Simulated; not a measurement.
A series of calculations on C₂H₈B₂Si

### Relaxation

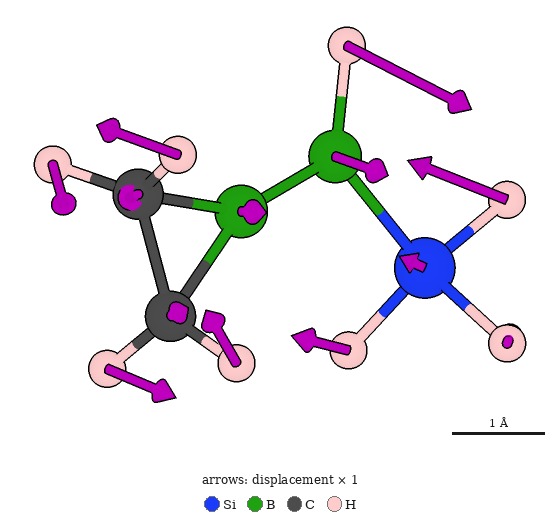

A relaxation of C2H8B2Si. The starting structure is drawn; purple arrows show the displacements, at their true length. The two geometries are superimposed by the best rigid fit.

The picture is a ball-and-stick view, seen from a free direction.

The run was meant to prepare an end point of a later path (torsion) calculation, from a guessed geometry; whether the relaxed structure still is that end point isn't judged here.

Level of theory: RKS r2SCAN-D4/def2-SVP. Set-up: no spin polarisation; force threshold 0.015 eV/Å; at most 40 steps.

### What did the optimiser do to the structure, and how much energy did it gain?

After 19 accepted moves (20 points after the start) the energy has fallen by 2.048 eV. The largest force component goes from 4.1 to 0.015 eV/Å. The line search rejected the trial step at point 15 of the run, counted from 0. The largest move after the best rigid fit is that of an H atom, 1.95 Å. Largest moves by element: H 1.95 Å, B 0.94 Å, C 0.65 Å, Si 0.33 Å. Among the contacts that change: B–Si 1.886 → 2.024 Å, C–C 1.410 → 1.491 Å, B–C 1.647 → 1.574 Å, H–Si 1.434 → 1.498 Å. Bond angles that change, for instance: B–B–H 121.2° → 130.6°, B–C–H 108.2° → 116.5°, H–C–H 122.1° → 114.0°. Among other motions, torsion angles change about B–B by about 90°, B–Si by about 60°.

### Relaxation

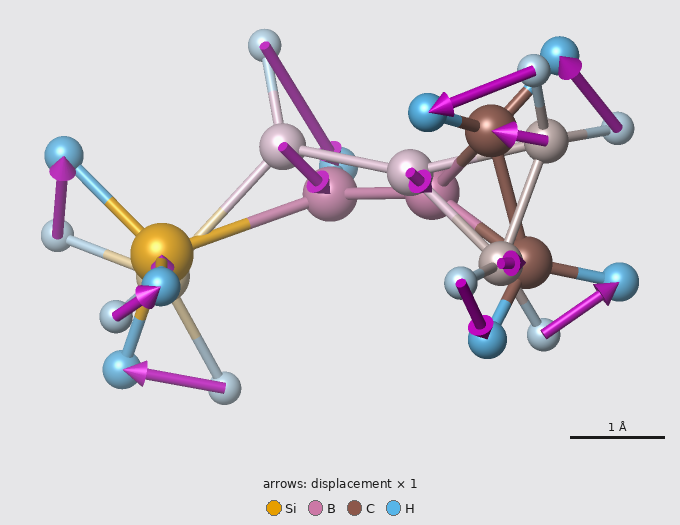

A relaxation of C$_{2}$H$_{8}$B$_{2}$Si. The starting structure is drawn faded, the final one solid; purple arrows show the displacements, at their true length. The two geometries are superimposed by the best rigid fit.

A ball-and-stick model, seen from a free direction.

The run was meant to prepare an end point of a later path (torsion) calculation, from a guessed geometry; whether the relaxed structure still is that end point isn't judged here.

The calculation used RKS r2SCAN-D4/def2-SVP.

Input
```yaml
crystal:
  periodic: [false, false, false]
  atoms:
    - { symbol: Si, position_ang: [-2.3565, 0.1383, 0.582] }
    - { symbol: B, position_ang: [-0.5754, 0.1949, 1.1991] }
    - { symbol: B, position_ang: [0.6332, -0.0148, 0.1101] }
    - { symbol: C, position_ang: [2.17707, -0.16499, -0.43027] }
    - { symbol: C, position_ang: [1.18116, -0.25179, -1.42459] }
    - { symbol: H, position_ang: [-2.693, -1.0975, -0.0619] }
    - { symbol: H, position_ang: [-3.2879, 0.3943, 1.7102] }
    - { symbol: H, position_ang: [-2.5515, 1.2764, -0.4212] }
    - { symbol: H, position_ang: [-0.3351, 0.3758, 2.3885] }
    - { symbol: H, position_ang: [2.61676, -1.08964, -0.04143] }
    - { symbol: H, position_ang: [2.69233, 0.83108, -0.30725] }
    - { symbol: H, position_ang: [0.95847, -1.29153, -1.81814] }
    - { symbol: H, position_ang: [1.0551, 0.61564, -2.02237] }
basis:
  gaussian: { orbitals: def2-SVP }
hamiltonian:
  xc: r2scan
  dispersion: d4
relax:
  f_tol: 0.015
  max_steps: 40
output:
  orbitals: {}
```

Launched with:
```bash
dft run input.yaml --threads 2 --pin off --max-ram 3072MiB --backend cpu --events-out ev --progress --plain --runs-dir out
```

### Atoms of which element are displaced furthest, and by how much?

Hydrogen: up to 1.93 Å, against 0.93 Å for boron.

### Describe the change and its energy.

H9 moves most after the best rigid fit: 1.93 Å. Largest moves by element: H 1.93 Å, B 0.93 Å, C 0.66 Å, Si 0.32 Å. Near-neighbour distances that change, for instance: Si1–B2 1.886 → 2.024 Å, C4–C5 1.410 → 1.491 Å, B3–C5 1.647 → 1.574 Å, B3–C4 1.643 → 1.574 Å. Among the angles between lasting bonds that change: B3–B2–H9 121.2° → 130.6°, H12–C5–H13 122.1° → 114.0°, B3–C4–H11 108.2° → 116.0°. Among other motions, torsion angles change about B2–B3 by about 90°, Si1–B2 by about 60°. Over 21 accepted moves (22 points after the start) the energy falls by 2.038 eV. Largest force component: 4 eV/Å at the start, 0.013 eV/Å at the end. The line search rejected the trial step at point 11 of the run, counted from 0.

### Path

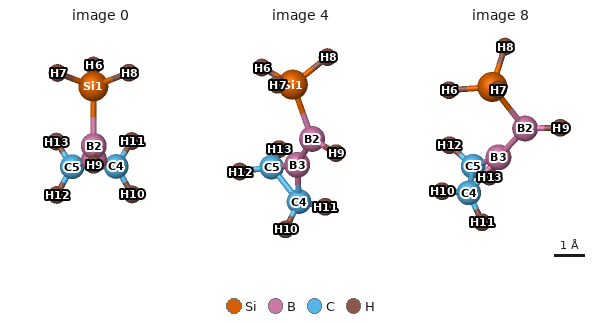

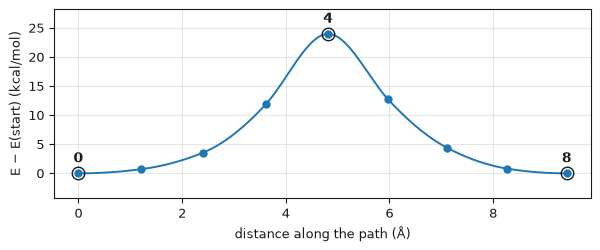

A nudged-elastic-band calculation for C2H8B2Si. Images are numbered from 0 (start) to 8 (end). Style: ball-and-stick. Shown from a free direction.

Computed with RKS r2SCAN-D4/def2-SVP. Settings: 7 movable images; climbing image; force threshold 0.05 eV/Å; iteration limit 43; starting path by image-dependent pair potential.

**What happens along the path, and what is the barrier?**

The two ends have the same energy, and the highest point, image 4, lies 24.0 kcal/mol above the start. The motion is a rotation about the B2–B3 bond. No bond forms or breaks between the ends. Bond angles that change up to the highest image, for instance: Si1–B2–B3 111.6° → 124.7°, B3–B2–H9 130.6° → 120.2°. The band converged in 12 iterations. The largest component of the band force went from 3.9 to 0.046 eV/Å. The climbing image converged on the top of the path. Its vibrational analysis gives 2 imaginary modes over 30i cm⁻¹, so it isn't confirmed as a transition state.

Cost: 6.1 min on 2 threads of Arm Neoverse V1, on a shared host, peak memory 0.17 GiB.
